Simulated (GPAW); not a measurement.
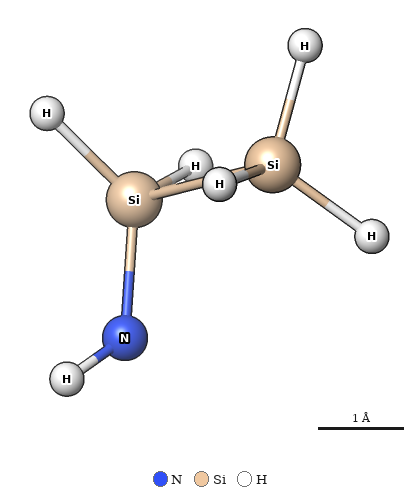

Fig. 1: The structure (ball-and-stick view, seen at a tilt).

Property calculation, with input and output: Si2NH6

Si2NH6, multiplicity 2, computed with PBE/real-space grid, UKS, scalar-relativistic datasets (GPAW 26.7.0).

The geometry comes from this level: GFN2-xTB.

**Input (run.py)**
```python
import numpy as np
from ase import Atoms
from ase.units import Debye
from gpaw import GPAW

# Set up the molecule
mol = Atoms("NSiSiHHHHHH",
    positions=[[ -1.596520,   0.301790,  -1.053670],
               [ -0.054040,   0.784020,  -0.783380],
               [  0.591290,  -0.838430,   0.880460],
               [ -2.399280,   0.685000,  -0.580280],
               [  0.808180,   0.428660,  -1.910990],
               [  0.430810,   2.046460,  -0.197890],
               [  2.030060,  -0.688220,   1.083540],
               [  0.292610,  -2.190030,   0.436410],
               [ -0.103110,  -0.529230,   2.125790]])
mol.center(vacuum=4.5)
mol.set_initial_magnetic_moments([0.333333, 0.333333, 0.333333, 0.0, 0.0, 0.0, 0.0, 0.0, 0.0])

# GPAW settings
gpaw_calc = GPAW(mode="fd",
                 h=0.2,
                 xc="PBE",
                 occupations={"name": "fermi-dirac", "width": 0.02, "fixmagmom": True},
                 maxiter=100,
                 symmetry="off",
                 txt="-")
mol.calc = gpaw_calc

energy = mol.get_potential_energy()
print(f"Energy = {energy:.5f} eV")
forces = mol.get_forces()
print("Forces (eV/Ang)")
for symbol, f in zip(mol.symbols, forces):
    print(f'{symbol:2} {f[0]:9.4f} {f[1]:9.4f} {f[2]:9.4f}')
dipole = mol.get_dipole_moment() / Debye
print(f"Dipole                  {np.linalg.norm(dipole):.3f} D")
```

Launch command:
```bash
python run.py > run.log
```

**The program's output**
```
__  _  _
 | _ |_)|_||  |
 |__||  | ||/\| - 26.7.0

units:  Angstrom and eV
cores:  1
OpenMP: False

Versions:
  Python: 3.12.14
  ASE:    3.29.0
  Numpy:  2.5.5
  Scipy:  1.18.1
  Libxc:  7.0.0

        _gpaw.cpython-312-x86_64-linux-gnu.so

Input parameters:
  mode=FD(),
  h=0.2,
  maxiter=100,
  occupations=Occupations(name='fermi-dirac', width=0.02, fixmagmom=True),
  symmetry=Symmetry(point_group=False, time_reversal=False),
  xc=XC(name='PBE')

Diagonalizing LCAO Hamiltonian
Converting LCAO to fd mode
         .--------------------------------.
        /|                                |
       / |                                |
      /  |                                |
     /   |                                |
    /    |                                |
   /     |                                |
  /      |                                |
 *       |                                |
 |       |                                |
 |       |           H                    |
 |       |              H  H              |
 |       |       H     Si                 |
 |       |        N  HSi                  |
 |       |              H                 |
 |       |                                |
 |       .--------------------------------.
 |      /                                /
 |     /                                /
 |    /                                /
 |   /                                /
 |  /                                /
 | /                                /
 |/                                /
 *--------------------------------*

Atoms  # Å, Bohr magnetons
|   | symbol |        x |        y |        z |    initial magnetic moments |
|---|--------|----------|----------|----------|-----------------------------|
| 0 |      N | 5.302760 | 6.991820 | 5.357320 | ( 0.0000,  0.0000,  0.3333) |
| 1 |     Si | 6.845240 | 7.474050 | 5.627610 | ( 0.0000,  0.0000,  0.3333) |
| 2 |     Si | 7.490570 | 5.851600 | 7.291450 | ( 0.0000,  0.0000,  0.3333) |
| 3 |      H | 4.500000 | 7.375030 | 5.830710 | ( 0.0000,  0.0000,  0.0000) |
| 4 |      H | 7.707460 | 7.118690 | 4.500000 | ( 0.0000,  0.0000,  0.0000) |
| 5 |      H | 7.330090 | 8.736490 | 6.213100 | ( 0.0000,  0.0000,  0.0000) |
| 6 |      H | 8.929340 | 6.001810 | 7.494530 | ( 0.0000,  0.0000,  0.0000) |
| 7 |      H | 7.191890 | 4.500000 | 6.847400 | ( 0.0000,  0.0000,  0.0000) |
| 8 |      H | 6.796170 | 6.160800 | 8.536780 | ( 0.0000,  0.0000,  0.0000) |

Unit cell  # Å
| periodic |         x |         y |         z |   lengths |    angles |
|----------|-----------|-----------|-----------|-----------|-----------|
|       no | 13.429340 |  0.000000 |  0.000000 | 13.429340 | 90.000000 |
|       no |  0.000000 | 13.236490 |  0.000000 | 13.236490 | 90.000000 |
|       no |  0.000000 |  0.000000 | 13.036780 | 13.036780 | 90.000000 |

Number of symmetries: 1
Symmetry operations  # r_c * U_cc + t_c -> r_c
|   | kind |            matrix            |
|---|------|------------------------------|
| 0 |  E   |  1, 0, 0,  0, 1, 0,  0, 0, 1 |

BZ-sampling:
  Number of BZ points: 1
  Number of IBZ points: 1

  Monkhorst-Pack size: [1, 1, 1]
  Monkhorst-Pack shift: [0, 0, 0]

K-points  # in reciprocal-cell coordinates
|   |                                coordinates |     weight |
|---|--------------------------------------------|------------|
| 0 | (  0.00000000,   0.00000000,   0.00000000) | 1.00000000 |

Uniform wave function grid shape: (np.int64(67), np.int64(67), np.int64(63))
Spin-components: 2 (collinear spins)
Bands:           16
Projectors:      33
Spin-degeneracy: 1
Datatype:        float64

  Storage: CPU
  Wave functions: 72_398_592 bytes (72_398_592 per core)

Parallelization:
  kpt:    1
  domain: 1
  band:   1

Density:
  Valence electrons: 19.0
  Components: 2
  Grid points: [68 68 64]
  Charge: 0.0  # |e|

Potential:
  Grid points: [68 68 64]

species:
  N:
    name:    Nitrogen
    Z:       7.0
    valence: 5
    core:    2
    charge:  0.0  # [|e|]
    file:    N.PBE.gz
    compensation charges:
      type: gauss
      rc: 0.18  # [Å]
      lmax: 2
    cutoffs:
      filter: 1.11  # [Å]
      core: 0.96  # [Å]
    projectors
    | kind |    occ | energy [eV] | rcut [Å] |
    |------|--------|-------------|----------|
    |   2s |  2.000 |     -18.583 |    0.603 |
    |   2p |  3.000 |      -7.089 |    0.529 |
    |    s |        |       8.629 |    0.603 |
    |    p |        |      20.123 |    0.529 |
    |    d |        |       0.000 |    0.577 |

    Using partial waves for N as LCAO basis

  Si:
    name:    Silicon
    Z:       14.0
    valence: 4
    core:    10
    charge:  0.0  # [|e|]
    file:    Si.PBE.gz
    compensation charges:
      type: gauss
      rc: 0.33  # [Å]
      lmax: 2
    cutoffs:
      filter: 1.86  # [Å]
      core: 2.06  # [Å]
    projectors
    | kind |    occ | energy [eV] | rcut [Å] |
    |------|--------|-------------|----------|
    |   3s |  2.000 |     -10.812 |    1.058 |
    |   3p |  2.000 |      -4.081 |    1.058 |
    |    s |        |      16.399 |    1.058 |
    |    p |        |      23.130 |    1.058 |
    |    d |        |       0.000 |    1.058 |

    Using partial waves for Si as LCAO basis

  H:
    name:    Hydrogen
    Z:       1.0
    valence: 1
    core:    0
    charge:  0.0  # [|e|]
    file:    H.PBE.gz
    compensation charges:
      type: gauss
      rc: 0.15  # [Å]
      lmax: 2
    cutoffs:
      filter: 0.85  # [Å]
      core: 0.53  # [Å]
    projectors
    | kind |    occ | energy [eV] | rcut [Å] |
    |------|--------|-------------|----------|
    |   1s |  1.000 |      -6.494 |    0.476 |
    |    s |        |      20.717 |    0.476 |
    |    p |        |       0.000 |    0.476 |

    Using partial waves for H as LCAO basis

Reference energy: -17329.350978  # eV

eigensolver:
  PPCG
  Converge bands: occupied
  niter=2

density mixing:
  MSR1-Mixer
  Pratt-step length: 0.05
  Maximum mixing coefficient: 0.75
  Old densities: 10
  SVD Regularization: 0.005
  Good broyden scale: 1.0
  Trust region scale: 1.0
  Backstep threshold: 4.0
  History deletion threshold: 6.0
  Fourier metric: weight=20.0, sigma=0.015

occupation numbers:
  Fixed magnetic moment: 1.000
  Fermi-Dirac:
    width: 0.0200  # eV

FastPoissonSolver using
    Stencil: 6*3+1=19 point O(h^6) finite-difference Laplacian
    FFT axes: []
    FST axes: [np.int64(2), np.int64(0), np.int64(1)]

xc functional:
  name: PBE with 2 nearest neighbor stencil
interpolation: tri-quintic # 5. degree polynomial

Initialization done in: 11.718 s

convergence criteria:
- Maximum [total energy] change in last 3 cyles: 0.0005 eV / valence electron
- Maximum integral of absolute [dens]ity change: 0.0001 electrons / valence electron
- Maximum integral of absolute [eigenst]ate change: 4e-08 eV^2 / valence electron
maximum number of iterations: 100

SCF iterations
|iter     |     time |      energy | eigst |  dens |  magmom |
|---------|----------|-------------|-------|-------|---------|
|iter:   1| 00:00:18 |  -41.179353 | +1.16 |       |  +0.9935|
|iter:   2| 00:00:30 |  -40.324164 | +0.11 | -0.46 |  +0.9938|
|iter:   3| 00:00:42 |  -37.816061 | +0.30 | -0.51 |  +0.9968|
|iter:   4| 00:00:53 |  -37.648160 | -0.17 | -0.89 |  +0.9990|
|iter:   5| 00:01:02 |  -37.633501 | -0.87 | -1.43 |  +0.9995|
|iter:   6| 00:01:13 |  -37.639428 | -1.67 | -1.78 |  +0.9999|
|iter:   7| 00:01:24 |  -37.640490c| -2.45 | -2.20 |  +1.0000|
|iter:   8| 00:01:35 |  -37.640702c| -3.16 | -2.70 |  +1.0000|
|iter:   9| 00:01:45 |  -37.640753c| -3.67 | -3.09 |  +1.0000|
|iter:  10| 00:01:54 |  -37.640759c| -4.35 | -3.55 |  +1.0000|
|iter:  11| 00:02:04 |  -37.640760c| -4.94 | -3.88 |  +1.0000|
|iter:  12| 00:02:13 |  -37.640761c| -5.44 | -4.28c|  +1.0000|
|iter:  13| 00:02:23 |  -37.640761c| -6.25 | -4.69c|  +1.0000|
|iter:  14| 00:02:33 |  -37.640761c| -6.82 | -5.18c|  +1.0000|
|iter:  15| 00:02:44 |  -37.640761c| -7.33 | -5.38c|  +1.0000|
|iter:  16| 00:02:52 |  -37.640761c| -7.64c| -5.65c|  +1.0000|

Converged in 16 steps
SCF loop duration: 159.838 s (9.990 s/step)
Energy contributions relative to reference atoms: (reference = -17329.350978)

Energy contributions:
  Kinetic:          52.073605
  Coulomb:         -53.339541
  Zero:              0.437099
  External:          0.000000
  Xc:              -36.811924
  Entropy:          -0.000000
  Spinorbit:         0.000000
  ----------------------------
  Free energy:     -37.640761
  Extrapolated:    -37.640761

dipole moment: (0.062022, 0.152007, 0.231478)  # |e|*Ang

Total magnetic moment: (0.000000, 0.000000, 0.999999)

Local magnetic moments
|        x |        y |         z |
|----------|----------|-----------|
| 0.000000 | 0.000000 |  0.241380 |  # N    0
| 0.000000 | 0.000000 |  0.011470 |  # Si   1
| 0.000000 | 0.000000 |  0.095525 |  # Si   2
| 0.000000 | 0.000000 | -0.003572 |  # H    3
| 0.000000 | 0.000000 |  0.011606 |  # H    4
| 0.000000 | 0.000000 |  0.005787 |  # H    5
| 0.000000 | 0.000000 |  0.009307 |  # H    6
| 0.000000 | 0.000000 | -0.000931 |  # H    7
| 0.000000 | 0.000000 |  0.000037 |  # H    8

Fermi levels: -5.738, -5.014
Eigenvalues  # (at kpt = [0.000, 0.000, 0.000])
| band index |      eig [eV] | occ [0-1] |      eig [eV] | occ [0-1] |
|------------|---------------|-----------|---------------|-----------|
|          0 |       -20.613 |     1.000 |       -19.834 |     1.000 |
|        ... |               |           |               |           |
|          2 |       -12.794 |     1.000 |       -12.677 |     1.000 |
|          3 |       -10.617 |     1.000 |       -10.409 |     1.000 |
|          4 |        -9.151 |     1.000 |        -9.056 |     1.000 |
|          5 |        -8.847 |     1.000 |        -8.748 |     1.000 |
|          6 |        -8.509 |     1.000 |        -8.416 |     1.000 |
|          7 |        -8.219 |     1.000 |        -7.471 |     1.000 |
|          8 |        -6.753 |     1.000 |        -6.425 |     1.000 |
|          9 |        -6.028 |     1.000 |        -4.724 |     0.000 |
|         10 |        -1.093 |     0.000 |        -0.997 |     0.000 |
|         11 |        -0.555 |     0.000 |        -0.504 |     0.000 |
|         12 |        -0.418 |     0.000 |        -0.280 |     0.000 |
|         13 |        -0.300 |     0.000 |        -0.171 |     0.000 |
|         14 |         0.189 |     0.000 |         0.258 |     0.000 |
|         15 |         0.640 |     0.000 |         0.742 |     0.000 |

Gap: 1.304 eV
Transition (v -> c):
  (s=0, k=0, n=9, [0.00, 0.00, 0.00]) -> (s=1, k=0, n=9, [0.00, 0.00, 0.00])
No difference between direct/indirect transitions
vacuum-level: 0.000  # V
Energy = -37.64076 eV

Forces  # eV/Ang
|        x |        y |        z |
|----------|----------|----------|
| -1.28558 | -0.51444 | -0.88383 |  # N    0
|  1.59882 | -0.16689 |  0.60408 |  # Si   1
| -0.21544 |  0.47523 | -0.40590 |  # Si   2
| -0.47809 |  0.24615 |  0.35284 |  # H    3
|  0.34185 | -0.09555 | -0.53371 |  # H    4
| -0.04355 |  0.62524 |  0.17762 |  # H    5
|  0.71045 |  0.08158 |  0.07654 |  # H    6
| -0.16735 | -0.67272 | -0.22203 |  # H    7
| -0.33969 |  0.10494 |  0.57016 |  # H    8

Force computation time: 0.274  # s
Forces (eV/Ang)
N    -1.2856   -0.5144   -0.8838
Si    1.5988   -0.1669    0.6041
Si   -0.2154    0.4752   -0.4059
H    -0.4781    0.2462    0.3528
H     0.3419   -0.0955   -0.5337
H    -0.0436    0.6252    0.1776
H     0.7105    0.0816    0.0765
H    -0.1673   -0.6727   -0.2220
H    -0.3397    0.1049    0.5702
Dipole                  1.363 D
```

**Summary**

```csv
quantity,value
outcome,converged
energy relative to the program's reference atoms,−37.6408 eV
largest force,1.717 eV/Å
dipole moment,1.36 D
hardware,"1 thread of AMD EPYC 7571, 12 GiB of memory available, shared host"
wall time,2.9 min
peak memory,0.99 GiB
```
